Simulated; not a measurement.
# Bond angles in amorphous 88HfO₂–12La₂O₃ (mol %)

Amorphous 88HfO₂–12La₂O₃ (mol %) at 8.49 g/cm³. 81 atoms were held at 5000 K as a melt, then quenched to 300 K at 50 K/ps, with the pair potential of Pedone and co-workers (2006); then Hf took the place of Zr and La took the place of Nd. After that cell and atoms were relaxed with PBE, which took the density from 7.83 to 8.49 g/cm³.

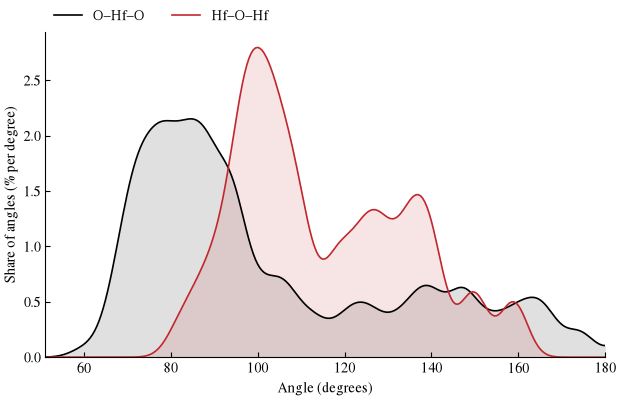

The O–Hf–O angles average 102.7° with a standard deviation of 30.2°; 12 of the 22 Hf atoms have six neighbours, 7 seven, 2 eight and 1 five, counted to 3.0 Å. The Hf–O–Hf angles average 115.0° with a standard deviation of 19.8°. The curves are smoothed by 3°.

Unless a measurement is named, the values are calculated.

Run time: 4.6 min on 4 threads of Arm Neoverse V2, shared host (cell relaxation, PBE, La6Hf22O53, 81 atoms, k-mesh 1×1×1, cutoff 420 eV).
